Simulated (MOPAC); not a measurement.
# A workflow on B2PH5 (SMILES BBP)

Wanted: a structure relaxation (singlet B2PH5, PM6-D3), then a geometry optimisation (singlet B2PH5, PM6-D3), then a calculation of the kind “saddle” (singlet B2PH5, PM6-D3), then a saddle-point search (singlet B2PH5, PM6-D3), then vibrational wavenumbers (singlet B2PH5, PM6-D3), then a reaction path (singlet B2PH5, PM6-D3) of B2H5P. 

The results are computed with MOPAC 23.2.5.

6 further runs of the same task are left out: 1 that didn't finish, 5 set aside as unsound or not needed.

### Step 1. The structure to begin with

B2PH5 has 8 atoms, charge 0, and is taken as a singlet. As SMILES, `BBP`. The coordinates come from a GFN2-xTB relaxation. This is one conformer, not always the lowest. The run starts from this shape.

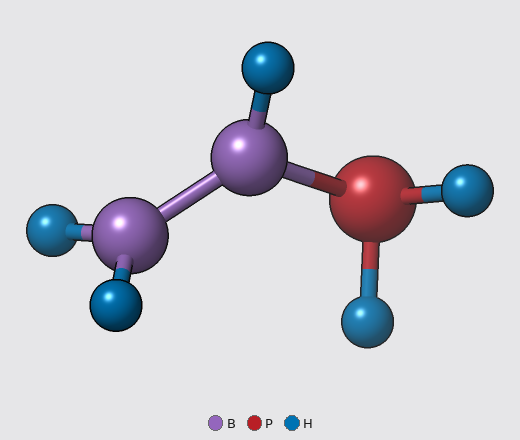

The structure, seen from a chosen angle (boron purple, phosphorus red, hydrogen blue).

### Step 2. A geometry optimisation at PM6-D3 (run 1)

Contents of run.mop:

```
GNORM=0.2 CYCLES=200 PM6-D3 AUX(PRECISION=9) THREADS=1
job B2H5P
BBP
B     -1.166700 1     0.722700 1    -0.454440 1
B      0.411360 1     0.478610 1    -0.219570 1
P      1.111750 1    -1.251810 1     0.058420 1
H     -1.706380 1     0.533320 1    -1.479390 1
H     -1.877700 1     1.069970 1     0.414140 1
H      1.252690 1     1.299160 1    -0.262680 1
H      0.083870 1    -1.855390 1     0.768230 1
H      1.891120 1    -0.996560 1     1.175310 1
```

Run with:

```sh
mopac run.mop
```

run.out:

```text
MOPAC v23.2.5
PM6-D3 CALCULATION RESULTS
[...]
 *  GNORM      - EXIT WHEN GRADIENT NORM DROPS BELOW 0.200
[...]
           Empirical Formula: H5 B2 P  =     8 atoms
      MOLECULAR POINT GROUP   :   C1
[...]
 CYCLE:     1 TIME:   0.004 TIME LEFT:  2.00D  GRAD.:   120.460 HEAT:  76.69682
[...]
 CYCLE:    37 TIME:   0.004 TIME LEFT:  2.00D  GRAD.:     0.186 HEAT:  65.49338
[...]
     SCF FIELD WAS ACHIEVED
[...]
          FINAL HEAT OF FORMATION =         65.49338 KCAL/MOL =     274.02430 KJ/MOL
          COSMO AREA              =        107.50 SQUARE ANGSTROMS
          COSMO VOLUME            =         91.06 CUBIC ANGSTROMS
          GRADIENT NORM           =          0.18634          =       0.06588 PER ATOM
          IONIZATION POTENTIAL    =          9.376049 EV
          HOMO LUMO ENERGIES (EV) =         -9.376 -0.545
          NO. OF FILLED LEVELS    =          8
          MOLECULAR WEIGHT        =         57.6333         POINT GROUP:  C1
[...]
                             CARTESIAN COORDINATES
   1    B       -1.195516328     0.772424520    -0.481975775
   2    B        0.343366585     0.519637053    -0.213506625
   3    P        1.127064798    -1.315925732     0.096614433
   4    H       -1.605206661     0.660227826    -1.586962964
   5    H       -1.902088320     1.098750428     0.408994835
   6    H        1.119535534     1.417906625    -0.291097878
   7    H        0.107287999    -2.011729091     0.857740467
   8    H        2.156219714    -1.056433285     1.085523608
           Empirical Formula: H5 B2 P  =     8 atoms
      MOLECULAR POINT GROUP   :   C1
[...]
              NET ATOMIC CHARGES AND DIPOLE CONTRIBUTIONS
  ATOM NO.   TYPE          CHARGE      No. of ELECS.   s-Pop       p-Pop       d-Pop
    1          B          -0.055782        3.0558     1.17276     1.88303
    2          B          -0.209442        3.2094     1.21488     1.99456
    3          P          -0.030994        5.0310     1.59684     3.42141     0.01274
    4          H           0.065891        0.9341     0.93411
    5          H           0.059947        0.9401     0.94005
    6          H           0.086947        0.9131     0.91305
    7          H           0.039841        0.9602     0.96016
    8          H           0.043594        0.9564     0.95641
 DIPOLE           X         Y         Z       TOTAL
 POINT-CHG.    -0.309    -0.023     0.215     0.377
 HYBRID        -0.163     0.490     1.401     1.493
 SUM           -0.472     0.467     1.615     1.747
[...]
 * JOB ENDED NORMALLY *
[...]
```

It took 0.08 s on 1 thread of Intel Xeon 6975P-C (Granite Rapids), shared host.

The path in brief:

| step | energy from the first frame kept (eV) | largest force (eV/Å) |
| --- | --- | --- |
| 0 | 0.0000 | 3.0059 |
| 2 | -0.3392 | 1.6182 |
| 4 | -0.4257 | 0.6032 |
| 6 | -0.4595 | 0.2838 |
| 8 | -0.4688 | 0.2216 |
| 10 | -0.4751 | 0.0997 |
| 12 | -0.4763 | 0.0627 |
| 14 | -0.4787 | 0.1110 |
| 16 | -0.4803 | 0.0635 |
| 18 | -0.4827 | 0.1343 |
| 20 | -0.4841 | 0.0695 |
| 22 | -0.4846 | 0.0275 |
| 24 | -0.4850 | 0.0317 |
| 26 | -0.4853 | 0.0266 |
| 28 | -0.4855 | 0.0198 |
| 30 | -0.4856 | 0.0106 |
| 32 | -0.4857 | 0.0108 |
| 34 | -0.4857 | 0.0163 |
| 36 | -0.4858 | 0.0057 |

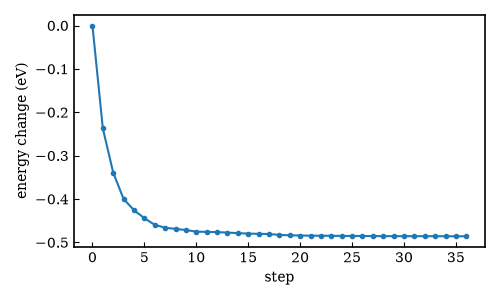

Energy along the run.

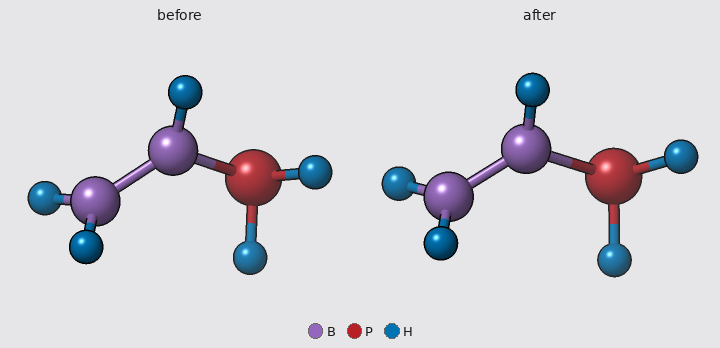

Before and after, at one scale.

After the run. Bond lengths: B1–B2 1.582 Å, B2–P3 2.020 Å, B1–H4 1.184 Å, B1–H5 1.183 Å, B2–H6 1.190 Å, P3–H7 1.450 Å, P3–H8 1.451 Å. Angles: B1–B2–P3 123.3°, B1–B2–H6 120.2°, P3–B2–H6 116.3°, B2–B1–H4 118.7°, B2–B1–H5 119.8°, B2–P3–H7 104.1°, B2–P3–H8 102.6°, H4–B1–H5 121.5°, H7–P3–H8 103.1°.

### Step 3. Base: a geometry optimisation at PM6-D3 (run 2)

Contents of mol.mop:

```
SINGLET CYCLES=200 GNORM=0.2 PM6-D3 AUX(PRECISION=6) THREADS=1
optimise of B2H5P

B -1.166700 1 0.722700 1 -0.454440 1
B 0.411360 1 0.478610 1 -0.219570 1
P 1.111750 1 -1.251810 1 0.058420 1
H 0.964169 1 0.129596 1 -1.049554 1
H -1.877700 1 1.069970 1 0.414140 1
H 1.252690 1 1.299160 1 -0.262680 1
H 0.083870 1 -1.855390 1 0.768230 1
H 1.891120 1 -0.996560 1 1.175310 1
```

Run with:

```sh
mopac mol.mop
```

mol.out:

```text
MOPAC v23.2.5
PM6-D3 CALCULATION RESULTS
[...]
 *  GNORM      - EXIT WHEN GRADIENT NORM DROPS BELOW 0.200
[...]
           Empirical Formula: H5 B2 P  =     8 atoms
      MOLECULAR POINT GROUP   :   C1
[...]
 CYCLE:     1 TIME:   0.004 TIME LEFT:  2.00D  GRAD.:   346.204 HEAT:  167.7235
[...]
 CYCLE:    54 TIME:   0.004 TIME LEFT:  2.00D  GRAD.:     0.112 HEAT:  70.72860
[...]
     SCF FIELD WAS ACHIEVED
[...]
          FINAL HEAT OF FORMATION =         70.72860 KCAL/MOL =     295.92848 KJ/MOL
          COSMO AREA              =        106.71 SQUARE ANGSTROMS
          COSMO VOLUME            =         91.22 CUBIC ANGSTROMS
          GRADIENT NORM           =          0.11246          =       0.03976 PER ATOM
          IONIZATION POTENTIAL    =          8.842918 EV
          HOMO LUMO ENERGIES (EV) =         -8.843 -0.599
          NO. OF FILLED LEVELS    =          8
          MOLECULAR WEIGHT        =         57.6333         POINT GROUP:  C1
[...]
                             CARTESIAN COORDINATES
   1    B       -1.007768209     0.828222621    -0.244332043
   2    B        0.469830526     0.505057478    -0.259768736
   3    P        1.161656115    -1.402356262     0.129241172
   4    H        0.007159370     0.607616819    -1.443134428
   5    H       -2.110964851     1.078868572    -0.552103262
   6    H        1.233059375     1.388406781    -0.011947027
   7    H        0.073083636    -1.938411601     0.930786475
   8    H        2.123173436    -1.087338248     1.172799790
           Empirical Formula: H5 B2 P  =     8 atoms
      MOLECULAR POINT GROUP   :   C1
[...]
              NET ATOMIC CHARGES AND DIPOLE CONTRIBUTIONS
  ATOM NO.   TYPE          CHARGE      No. of ELECS.   s-Pop       p-Pop       d-Pop
    1          B           0.331784        2.6682     1.31258     1.35564
    2          B          -0.717109        3.7171     1.10868     2.60843
    3          P           0.040848        4.9592     1.64020     3.30498     0.01397
    4          H           0.099075        0.9009     0.90092
    5          H           0.032521        0.9675     0.96748
    6          H           0.168159        0.8318     0.83184
    7          H           0.014150        0.9859     0.98585
    8          H           0.030571        0.9694     0.96943
 DIPOLE           X         Y         Z       TOTAL
 POINT-CHG.    -2.010     0.593    -0.016     2.096
 HYBRID        -1.083     1.003     0.529     1.568
 SUM           -3.093     1.596     0.512     3.518
[...]
 * JOB ENDED NORMALLY *
[...]
```

It took 0.1 s on 1 thread of Intel Xeon 6975P-C (Granite Rapids), shared host.

Steps, from the record of the run:

| step | energy from the first frame kept (eV) | largest force (eV/Å) |
| --- | --- | --- |
| 0 | 0.0000 | 9.0730 |
| 3 | -3.2873 | 4.0050 |
| 6 | -3.9250 | 2.0493 |
| 9 | -4.1074 | 1.0833 |
| 12 | -4.1582 | 0.2575 |
| 15 | -4.1663 | 0.0662 |
| 18 | -4.1701 | 0.0818 |
| 21 | -4.1745 | 0.1683 |
| 24 | -4.1828 | 0.0912 |
| 27 | -4.1846 | 0.0502 |
| 30 | -4.1850 | 0.0251 |
| 33 | -4.1851 | 0.0151 |
| 36 | -4.1852 | 0.0227 |
| 39 | -4.1861 | 0.1122 |
| 42 | -4.1956 | 0.3053 |
| 45 | -4.2030 | 0.2622 |
| 48 | -4.2058 | 0.0456 |
| 51 | -4.2061 | 0.0091 |
| 53 | -4.2061 | 0.0029 |

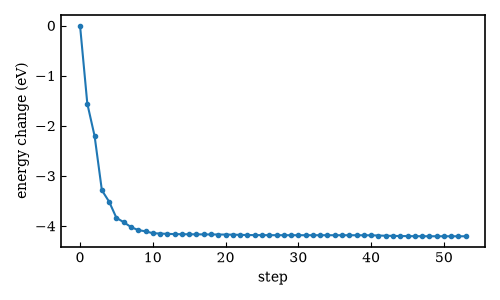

Energy along the run.

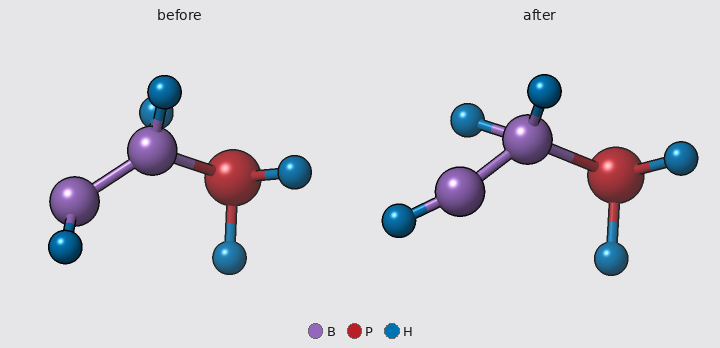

Before and after, at one scale.

After the run. Bond lengths: B1–B2 1.513 Å, B2–P3 2.066 Å, B2–H4 1.275 Å, B1–H5 1.172 Å, B2–H6 1.193 Å, P3–H7 1.454 Å, P3–H8 1.454 Å. Angles: B1–B2–P3 121.5°, B1–B2–H4 68.8°, B1–B2–H6 117.7°, P3–B2–H4 111.8°, P3–B2–H6 115.5°, B2–B1–H5 164.2°, B2–P3–H7 101.2°, B2–P3–H8 99.0°, H4–B2–H6 111.4°, H7–P3–H8 100.3°.

### Step 4. A calculation of the kind “saddle” at PM6-D3 (run 3)

Contents of b2h5p.mop:

```
XYZ SADDLE BAR=0.05 SINGLET PM6-D3 AUX(PRECISION=6) T=10M THREADS=1
B2H5P

B     -1.195516     0.772425    -0.481976
B      0.343367     0.519637    -0.213507
P      1.127065    -1.315926     0.096614
H     -1.605207     0.660228    -1.586963
H     -1.902088     1.098750     0.408995
H      1.119536     1.417907    -0.291098
H      0.107288    -2.011729     0.857740
H      2.156220    -1.056433     1.085524

B     -1.007768     0.828223    -0.244332
B      0.469831     0.505057    -0.259769
P      1.161656    -1.402356     0.129241
H      0.007159     0.607617    -1.443134
H     -2.110965     1.078869    -0.552103
H      1.233059     1.388407    -0.011947
H      0.073084    -1.938412     0.930786
H      2.123173    -1.087338     1.172800
```

Run with:

```sh
mopac b2h5p.mop
```

b2h5p.out:

```text
MOPAC v23.2.5
PM6-D3 CALCULATION RESULTS
[...]
           Empirical Formula: H5 B2 P  =     8 atoms
      MOLECULAR POINT GROUP   :   C1
[...]
 GRADIENT NORM       0.113204
[...]
 GRADIENT NORM       2.215557
[...]
 GRADIENT NORM       2.833016
[...]
     SCF FIELD WAS ACHIEVED
[...]
          FINAL HEAT OF FORMATION =         72.23316 KCAL/MOL =     302.22355 KJ/MOL
          COSMO AREA              =        106.22 SQUARE ANGSTROMS
          COSMO VOLUME            =         90.60 CUBIC ANGSTROMS
          GRADIENT NORM           =          0.71719          =       0.25356 PER ATOM
          IONIZATION POTENTIAL    =          9.004559 EV
          HOMO LUMO ENERGIES (EV) =         -9.005 -0.617
          NO. OF FILLED LEVELS    =          8
          MOLECULAR WEIGHT        =         57.6333         POINT GROUP:  C1
[...]
                             CARTESIAN COORDINATES
   1    B       -0.966738156     0.803391928    -0.484048001
   2    B        0.464449142     0.489398602    -0.106877451
   3    P        1.165520459    -1.427530446     0.138426378
   4    H       -0.244727331     0.563833354    -1.513418140
   5    H       -2.098005211     1.092995309    -0.568644256
   6    H        1.273981642     1.363185501    -0.138189802
   7    H        0.080433152    -2.026931613     0.896481995
   8    H        2.130431205    -1.159621053     1.191758115
           Empirical Formula: H5 B2 P  =     8 atoms
      MOLECULAR POINT GROUP   :   C1
[...]
              NET ATOMIC CHARGES AND DIPOLE CONTRIBUTIONS
  ATOM NO.   TYPE          CHARGE      No. of ELECS.   s-Pop       p-Pop       d-Pop
    1          B           0.094126        2.9059     1.17461     1.73126
    2          B          -0.422209        3.4222     1.19109     2.23111
    3          P          -0.002497        5.0025     1.63393     3.35529     0.01328
    4          H           0.044239        0.9558     0.95576
    5          H           0.092157        0.9078     0.90784
    6          H           0.127739        0.8723     0.87226
    7          H           0.027204        0.9728     0.97280
    8          H           0.039242        0.9608     0.96076
 DIPOLE           X         Y         Z       TOTAL
 POINT-CHG.    -1.180     0.344    -0.320     1.270
 HYBRID        -0.319     0.610     0.431     0.812
 SUM           -1.499     0.954     0.111     1.780
[...]
 * JOB ENDED NORMALLY *
[...]
```

It took 0.36 s on 1 thread of Intel Xeon 6975P-C (Granite Rapids), shared host.

[end of part 1 of 2]
